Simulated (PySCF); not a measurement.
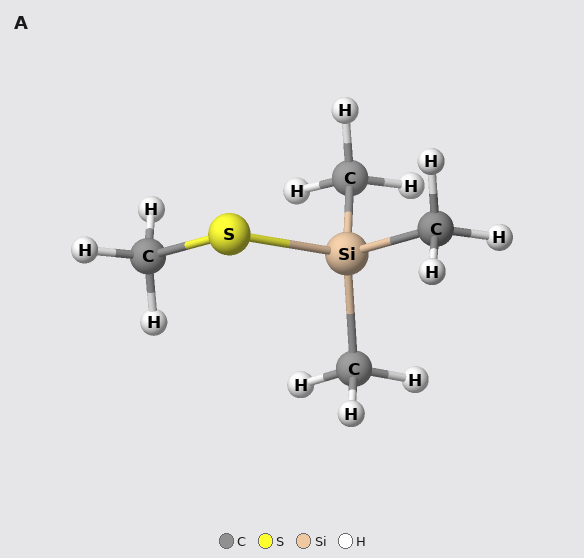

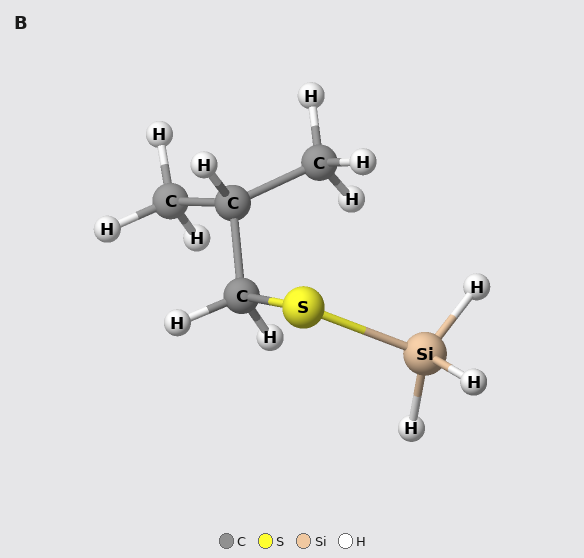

2 stationary structures of one formula. Geometries: PBE0-D3(BJ)/def2-SVP. Electronic energies: PBE0-D3(BJ)/def2-SVP (PySCF 2.14.0), without zero-point energy. No frequency run is at hand to confirm each as a minimum. Each is one conformer, not always the lowest.

**Are they conformers, stereoisomers or constitutional isomers?**

They are constitutional isomers of C4H12SSi: A `CS[Si](C)(C)C`, B `CC(C)CS[SiH3]`.

**Which structure is the most stable?**

A is lowest; B lies 26.8 kcal/mol above it.

Cost: of two timed runs behind this (PBE0-D3(BJ)/def2-SVP geometry optimisation; inputs of 18 atoms), the shorter needed 85 s of wall time and the longer 1.8 min, on one thread (processor not recorded).
